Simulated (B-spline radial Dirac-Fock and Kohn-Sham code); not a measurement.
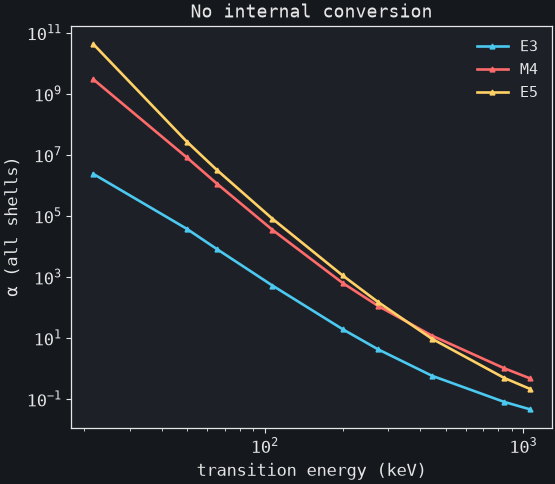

Total internal conversion coefficients against transition energy, at the marked points and joined by straight lines (also across edges). The total sums all shells and leaves out internal pair formation. Species: nobelium (Z = 102). Computed with a radial B-spline solver: a Dirac–Hartree–Slater potential of the neutral atom, no hole, surface-current nucleus.

**Above what energy does an E3 transition emit more photons than conversion electrons?**

Between 274 and 443 keV, where α drops through 1.
